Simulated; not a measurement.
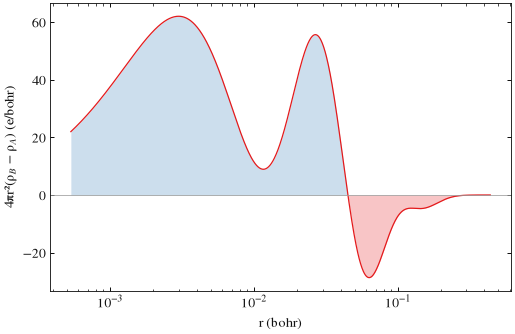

Two nuclei with the same 11 electrons, [Ne] 3s1, were computed: Ds⁹⁹⁺; Pu⁸³⁺. All numbers are computed, not measured: scalar-relativistic Kohn-Sham, PBE, spin-unpolarised, spherical densities, point nucleus (the in-house radial solver).

The plot shows the radial density of run B less that of run A; on the logarithmic r axis, areas aren't charges.

Assign A and B and describe the change of the density.

Answer. A is Pu⁸³⁺; B is Ds⁹⁹⁺. B holds 1.5 electrons more than A where the difference is positive (most at r = 0.0030 bohr) and 1.5 electrons fewer where it is negative (most at r = 0.063 bohr), with no net change. The larger nuclear charge draws every shell in.

Of two timed runs behind this, the shorter needed 0.07 s of wall time and the longer 0.08 s, on one thread (processor not recorded).
